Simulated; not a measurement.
# NaGdSe2: geometry relaxation (part 1 of 2)

NaGdSe2 (R-3m, 4 atoms in the cell), computed with DFT PBE+U, scalar-relativistic, plane waves, PAW, Ueff = 6 eV on Gd f, spin-polarised.

The structure was built on a prototype by a generator; it need not be a known phase. It belongs to a series of runs on one base structure; here: volume 26.673 Å³/atom. Figures and captions count atoms from 1; the log counts them from 0 in places.

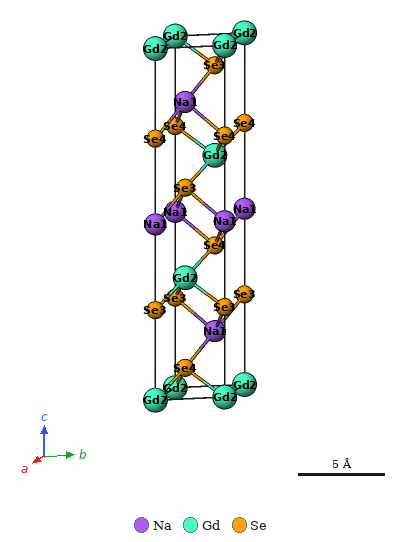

*The input geometry (ball-and-stick view of the cell 3 times as large as that of the calculation, set on its symmetry axes, seen slightly off an axis; atoms are numbered from 1 in the order of the input). An atom can appear more than once, as a periodic image.*

Near neighbours in the periodic cell (some may lie outside the picture): Na has 6 Se at 3.07 Å; Gd has 6 Se at 2.91 Å; Se has 3 Gd at 2.91 Å and 3 Na at 3.07 Å.

## Input
```yaml
crystal:
  lattice:
    - [2.0966372891, 1.2104941032, 7.0064834933]
    - [-2.0966372891, 1.2104941032, 7.0064834933]
    - [0.0, -2.4209882065, 7.0064834933]
  atoms:
    - { symbol: Na, position: [0.5, 0.5, 0.5] }
    - { symbol: Gd, position: [0.0, 0.0, 0.0], spin: 7.71 }
    - { symbol: Se, position: [0.2561390924, 0.2561390924, 0.2561390924] }
    - { symbol: Se, position: [0.7438609076, 0.7438609076, 0.7438609076] }
basis:
  ecutwfc: 420
  ecutrho_ratio: 4
kpoints:
  mp_grid: { grid: [6, 6, 6] }
hamiltonian:
  xc: pbe
  hubbard:
    sites:
      - { species: Gd, l: f, u_eff: 6.0, starting_ns: start.occupation_matrices }
    ns_hold: { iters: 6 }
scf:
  occupations: { method: gaussian, width: 0.05 }
  lower_state_search: "off"
output:
  forces: true
  stress: true
  eigenvalues: true
  populations: true
magnetization:
  spin_polarized: true
relax:
  f_tol: 0.01
  max_steps: 40
  cell: { stress_tol: 0.1, fix: [volume] }
```

Machine: 2 threads of Arm Neoverse V2, 24 GiB of memory available, shared host.

Launched with:
```bash
dft run input.yaml --threads 2 --pin off --max-ram 2662MiB --backend cpu --events-out ev --progress --plain --runs-dir out
```

## The program's output
```
basis.fft_grid_basis auto: the FFT boxes are laid along the combinations [[1, 0, -1], [0, 1, -1], [0, 0, 1]] of the cell's own vectors, 4.193, 4.193 and 7.413 Å long. The dense box has 30×30×50 points. Along the cell's own vectors, as sized, it would have 50×50×50, 2.78 times as many. Of the 12 symmetry operations that the crystal satisfies within crystal.symmetry.tolerance (time reversal apart; of a slab, those that keep its plane) the dense box along the cell's own vectors carries 12, and the one as laid loses 8 of those. basis.fft_grid_basis: typed keeps the cell's own vectors: state it where this run's energies or levels are differenced outside the engine with another run's, or held beside a run that keeps those vectors.
Na: projections on atomic orbitals take those of the free atom [He] 2s2 2p6 3s1, of charge +0.00 (hamiltonian.pseudopotentials.projection_atoms); the dataset's partial waves leave at most 1.8e-8 of an orbital's norm unspanned inside its sphere
Gd: projections on atomic orbitals take those of the free atom [Kr 4d10] 4f7 5s2 5p6 5d1 6s2, of charge +0.00 (hamiltonian.pseudopotentials.projection_atoms); the dataset's partial waves leave at most 2.5e-4 of an orbital's norm unspanned inside its sphere
Se: projections on atomic orbitals take those of the free atom [Ar] 3d10 4s2 4p4, of charge +0.00 (hamiltonian.pseudopotentials.projection_atoms); the dataset's partial waves leave at most 2.3e-6 of an orbital's norm unspanned inside its sphere
hamiltonian.hubbard.sites[].starting_ns: atoms 1 take their starting occupation matrices from start.occupation_matrices, whose run converged (SHA-256 )
Engine: dft, aarch64-unknown-linux-gnu
Pseudopotentials: kind: paw
Pseudopotential: Na, paw, valence charge 9, recommended cutoff 420 eV (normal), Na.paw
Pseudopotential: Gd, paw, valence charge 18, recommended cutoff 420 eV (normal), Gd.paw
Pseudopotential: Se, paw, valence charge 16, recommended cutoff 420 eV (normal), Se.paw
Functional definition: PBE
  parameter kappa = 0.804
  parameter beta = 0.06672455060314922
  exchange = pbe_x(kappa = kappa, mu = beta*pi^2/3)
  correlation = pbe_c(beta = beta)
Crystal: 4 atoms, lattice volume = 106.693 Å³
Basis set: ecut = 420 eV, 2057 PW (Γ), FFT grids on a1−a3, a2−a3, a3, exchange–correlation on 60×60×100 points (8 copies of the dense FFT grid, shifted against one another)
Bands: 41, of which v1, the nominal top of the filled ones, is band 30 counted from 1 (29 counted from 0)
Symmetry: 12 space group operations
Space group: R-3m (ITA 166), of the structure as read, at distance tolerance 4.7e-5 Å
Magnetic group: BNS 166.97 (UNI 1327), of the structure as read, at distance tolerance 4.7e-5 Å
k-points: 32 of 216
Non-local potential: Na, projectors of the file, l = 0: 3, l = 1: 2, l = 2: 1
Non-local potential: Gd, projectors of the file, l = 0: 3, l = 1: 2, l = 2: 2, l = 3: 3
Non-local potential: Se, projectors of the file, l = 0: 2, l = 1: 2, l = 2: 3, l = 3: 1
PAW form: soft (Blöchl's): semilocal exchange-correlation on the pseudo side does not see the compensation charge
PAW one-centre angular grid: Na, 110 points (default); XC on 64 Gauss nodes
PAW one-centre angular grid: Gd, 590 points (default); XC on 64 Gauss nodes
PAW one-centre angular grid: Se, 590 points (default); XC on 64 Gauss nodes
Initial density: superposition of atomic densities (chi_scale 0.1, normalization cell, long waves kept (reshape's long-wave potential 0.02 eV rms))
Starting moments: Σ|m| = 7.71 μB on 1 of 4 sites
Initial wavefunctions: pseudopotential atomic-orbital guess
Functional: x = pbe(κ = 0.804, μ = 0.2195149727645171), c = pbe(β = 0.06672455060314922)
SCF iter   1: F=—  HF=-21762.223447 eV  |F-HF|=—  |Δ(HF+E_count)|=         —  Δρ=1.40e-1 (↑1.40e-1 ↓9.69e-2)  dr2=1.90e1  dr2_m=1.21e1  M=6.754 μB ∫|m|=6.961 μB  β_m=0.30  ethr=3.10e-3  ⟨swp⟩=6.1  Hψ=10737  notcnv=0
preconditioner: auto → Resta (q_TF=auto, 2.472 Å⁻¹)  ε∞=4.8  [insulator: Δε(μ)=0.054 eV  Ē_g=8.876 eV  σ=0.050 eV  W_gap=0.55  n_scr=28 (ndim 8)  ℏωp=17.2 eV  f_vac=0.004  D(μ)=6.89/eV (n_scr^D=60)  ε∞_Penn≈4.8]
spin=Collinear: Resta preconditioning applied to the charge; magnetization (m = ρ↑ − ρ↓) channel mixes plain (no charge-response kernel on spin).
SCF iter   2: F=—  HF=-21762.326141 eV  |F-HF|=—  |Δ(HF+E_count)|=   1.03e-1  Δρ=1.21e-1 (↑9.13e-2 ↓1.21e-1)  dr2=1.24e0  dr2_m=1.08e1  M=7.000 μB ∫|m|=7.556 μB  β_m=1.00  ethr=3.10e-3  ⟨swp⟩=4.3  Hψ=6055  notcnv=0  defer=144
SCF iter   3: F=—  HF=-21760.239981 eV  |F-HF|=—  |Δ(HF+E_count)|=    2.09e0  Δρ=1.96e-2 (↑1.18e-2 ↓1.96e-2)  dr2=5.31e-1  dr2_m=7.90e-2  M=7.000 μB ∫|m|=7.352 μB  β_m=1.00  ethr=2.10e-3  ⟨swp⟩=2.8  Hψ=5029  notcnv=0  defer=141
SCF iter   4: F=—  HF=-21761.752255 eV  |F-HF|=—  |Δ(HF+E_count)|=    1.51e0  Δρ=5.30e-3 (↑5.30e-3 ↓3.61e-3)  dr2=5.86e-2  dr2_m=2.62e-3  M=7.000 μB ∫|m|=7.250 μB  β_m=0.30  ethr=8.99e-4  ⟨swp⟩=3.0  Hψ=5613  notcnv=0  defer=137
Mixer restart at iter 4: flushing history
spin-set hold released at iteration 4 (site moments contracting): the magnetisation degrees of freedom join the quasi-Newton model from the next iteration; the mixer history was flushed
SCF iter   5: F=—  HF=-21762.599441 eV  |F-HF|=—  |Δ(HF+E_count)|=   8.47e-1  Δρ=3.02e-3 (↑3.02e-3 ↓2.68e-3)  dr2=3.04e-2  dr2_m=2.70e-4  M=7.000 μB ∫|m|=7.247 μB  β_m=0.60  ethr=9.92e-5  ⟨swp⟩=3.2  Hψ=4738  notcnv=0  defer=137
SCF iter   6: F=—  HF=-21763.439644 eV  |F-HF|=—  |Δ(HF+E_count)|=   8.40e-1  Δρ=1.67e-3 (↑8.09e-4 ↓1.67e-3)  dr2=7.52e-3  dr2_m=4.41e-4  M=7.000 μB ∫|m|=7.228 μB  β_m=0.55  ethr=5.14e-5  ⟨swp⟩=2.5  Hψ=4993  notcnv=0  defer=137
SCF iter   7: F=—  HF=-21763.438490 eV  |F-HF|=—  |Δ(HF+E_count)|=   1.15e-3  Δρ=1.04e-3 (↑1.04e-3 ↓7.26e-4)  dr2=1.52e-3  dr2_m=5.28e-4  M=7.000 μB ∫|m|=7.225 μB  β_m=0.55  ethr=1.27e-5  ⟨swp⟩=2.5  Hψ=4428  notcnv=0  defer=138
Mixer restart at iter 7: flushing history
SCF iter   8: F=—  HF=-21763.439067 eV  |F-HF|=—  |Δ(HF+E_count)|=         —  Δρ=3.48e-4 (↑3.48e-4 ↓3.01e-4)  dr2=4.32e-4  dr2_m=3.83e-5  M=7.000 μB ∫|m|=7.224 μB  β_m=0.55  ethr=2.58e-6  ⟨swp⟩=1.8  Hψ=3237  notcnv=0  defer=138
SCF iter   9: F=—  HF=-21763.439229 eV  |F-HF|=—  |Δ(HF+E_count)|=   1.62e-4  Δρ=2.11e-4 (↑2.11e-4 ↓1.92e-4)  dr2=2.08e-4  dr2_m=1.03e-5  M=7.000 μB ∫|m|=7.224 μB  β_m=0.77  ethr=7.33e-7  ⟨swp⟩=1.1  Hψ=2513  notcnv=0  defer=138
SCF iter  10: F=—  HF=-21763.439394 eV  |F-HF|=—  |Δ(HF+E_count)|=   1.65e-4  Δρ=5.05e-5 (↑5.05e-5 ↓3.07e-5)  dr2=8.71e-6  dr2_m=5.31e-7  M=7.000 μB ∫|m|=7.223 μB  β_m=0.80  ethr=3.53e-7  ⟨swp⟩=2.0  Hψ=3441  notcnv=0  defer=138
SCF iter  11: F=—  HF=-21763.439399 eV  |F-HF|=—  |Δ(HF+E_count)|=   4.81e-6  Δρ=1.94e-5 (↑1.40e-5 ↓1.94e-5)  dr2=1.63e-6  dr2_m=4.67e-8  M=7.000 μB ∫|m|=7.223 μB  β_m=0.76  ethr=1.48e-8  ⟨swp⟩=2.0  Hψ=4372  notcnv=0  defer=138
SCF iter  12: F=—  HF=-21763.439399 eV  |F-HF|=—  |Δ(HF+E_count)|=   7.08e-7  Δρ=4.96e-6 (↑4.35e-6 ↓4.96e-6)  dr2=1.06e-7  dr2_m=2.39e-9  M=7.000 μB ∫|m|=7.223 μB  β_m=0.88  ethr=2.76e-9  ⟨swp⟩=2.0  Hψ=4311  notcnv=0  defer=138
SCF iter  13: F=-21763.439399 eV  HF=-21763.439399 eV  |F-HF|=4.01e-8  |Δ(HF+E_count)|=   1.54e-7  Δρ=3.24e-6 (↑3.24e-6 ↓2.53e-6)  dr2=3.56e-8  dr2_m=3.18e-10  M=7.000 μB ∫|m|=7.223 μB  ethr=1.69e-10  ⟨swp⟩=11.4  Hψ=12381  notcnv=0
SCF 1 converged in 13 iterations: F = -21763.439399 eV  dr2 = 3.56e-8
  greatest PAW one-centre occupation: 1.000 electrons in one spin orbital (limit 2), on the Se atom at site 3 (counted from 0), in its partial waves of l = 2
relax step   1: F+E_penalty+E_count = -21763.43939934 eV  Δ(F+E_penalty+E_count) = +0.000e0 eV  max|allowed force component| = 9.072e-3 eV/Å  Δτ_max = 0.0000 Å  P = +0.029 GPa  Ω = 106.693 Å³  fix = [volume]  reactions: volume +0.029 GPa  (13 SCF iters, dr2 threshold 1.00e-7 eV, accepted)
Initial density: handed on by an earlier stage of this run
Starting moments: Σ|m| = 7.71 μB on 1 of 4 sites; this step starts from the density that it was given
Initial wavefunctions: pseudopotential atomic-orbital guess (no wavefunctions were taken with the density)
iter 1 solved again at ethr=1.67e-8 eV; its pass at ethr=3.10e-3 eV (dr2=9.87e-6 eV) is discarded
SCF iter   1: F=—  HF=-21763.439399 eV  |F-HF|=—  |Δ(HF+E_count)|=         —  Δρ=3.23e-6 (↑3.23e-6 ↓2.52e-6)  dr2=3.54e-8  dr2_m=3.16e-10  M=7.000 μB ∫|m|=7.223 μB  β_m=0.30  ethr=1.67e-8  ⟨swp⟩=3.8  Hψ=18950  notcnv=0
preconditioner: auto → Resta (q_TF=auto, 2.472 Å⁻¹)  ε∞=4.1  [insulator: Δε(μ)=1.578 eV  Ē_g=9.852 eV  σ=0.050 eV  W_gap=1.00  n_scr=28 (ndim 8)  ℏωp=17.2 eV  f_vac=0.072  D(μ)=0.00/eV (n_scr^D=0)  ε∞_Penn≈4.1]
spin=Collinear: Resta preconditioning applied to the charge; magnetization (m = ρ↑ − ρ↓) channel mixes plain (no charge-response kernel on spin).
SCF iter   2: F=—  HF=-21763.439399 eV  |F-HF|=—  |Δ(HF+E_count)|=   2.02e-8  Δρ=1.71e-6 (↑1.71e-6 ↓1.69e-6)  dr2=1.60e-8  dr2_m=2.90e-11  M=7.000 μB ∫|m|=7.223 μB  β_m=0.42  ethr=6.01e-11  ⟨swp⟩=2.0  Hψ=4357  notcnv=0
SCF iter   3: F=—  HF=-21763.439399 eV  |F-HF|=—  |Δ(HF+E_count)|=   5.76e-9  Δρ=9.24e-7 (↑8.55e-7 ↓9.24e-7)  dr2=5.54e-9  dr2_m=2.06e-11  M=7.000 μB ∫|m|=7.223 μB  β_m=0.71  ethr=2.71e-11  ⟨swp⟩=2.0  Hψ=4448  notcnv=0
SCF iter   4: F=—  HF=-21763.439399 eV  |F-HF|=—  |Δ(HF+E_count)|=   6.99e-9  Δρ=3.84e-7 (↑3.84e-7 ↓3.45e-7)  dr2=1.15e-9  dr2_m=3.43e-12  M=7.000 μB ∫|m|=7.223 μB  β_m=0.65  ethr=9.39e-12  ⟨swp⟩=2.5  Hψ=3684  notcnv=0
SCF iter   5: F=—  HF=-21763.439399 eV  |F-HF|=—  |Δ(HF+E_count)|=  6.69e-10  Δρ=1.20e-7 (↑8.92e-8 ↓1.20e-7)  dr2=5.41e-11  dr2_m=1.16e-12  M=7.000 μB ∫|m|=7.223 μB  β_m=0.82  ethr=1.94e-12  ⟨swp⟩=2.0  Hψ=4449  notcnv=0
SCF iter   6: F=—  HF=-21763.439399 eV  |F-HF|=—  |Δ(HF+E_count)|=  2.18e-11  Δρ=3.40e-8 (↑3.16e-8 ↓3.40e-8)  dr2=6.55e-12  dr2_m=4.68e-14  M=7.000 μB ∫|m|=7.223 μB  β_m=0.89  ethr=1.00e-12  ⟨swp⟩=1.0  Hψ=2624  notcnv=0
SCF iter   7: F=-21763.439399 eV  HF=-21763.439399 eV  |F-HF|=0.00e0  |Δ(HF+E_count)|=    0.00e0  Δρ=9.52e-9 (↑8.67e-9 ↓9.52e-9)  dr2=3.34e-13  dr2_m=1.30e-15  M=7.000 μB ∫|m|=7.223 μB  ethr=1.00e-12  ⟨swp⟩=2.8  Hψ=7794  notcnv=0
SCF 2 converged in 7 iterations: F = -21763.439399 eV  dr2 = 3.34e-13
relax step   2: F+E_penalty+E_count = -21763.43939938 eV  Δ(F+E_penalty+E_count) = -3.798e-8 eV  max|allowed force component| = 9.090e-3 eV/Å  Δτ_max = 0.0000 Å  P = +0.029 GPa  Ω = 106.693 Å³  fix = [volume]  reactions: volume +0.029 GPa  stress off target by 6.73e-3 GPa on what of the cell is left free  SCF on the basis re-selected at this cell (its energy is not comparable with the rows above)  (7 SCF iters)
```

Timing: the PBE+U fixed-volume relaxation behind this (4 atoms in its input) took 22 s on 2 threads of Arm Neoverse V2. The machine was shared with other jobs. The program was a development build.
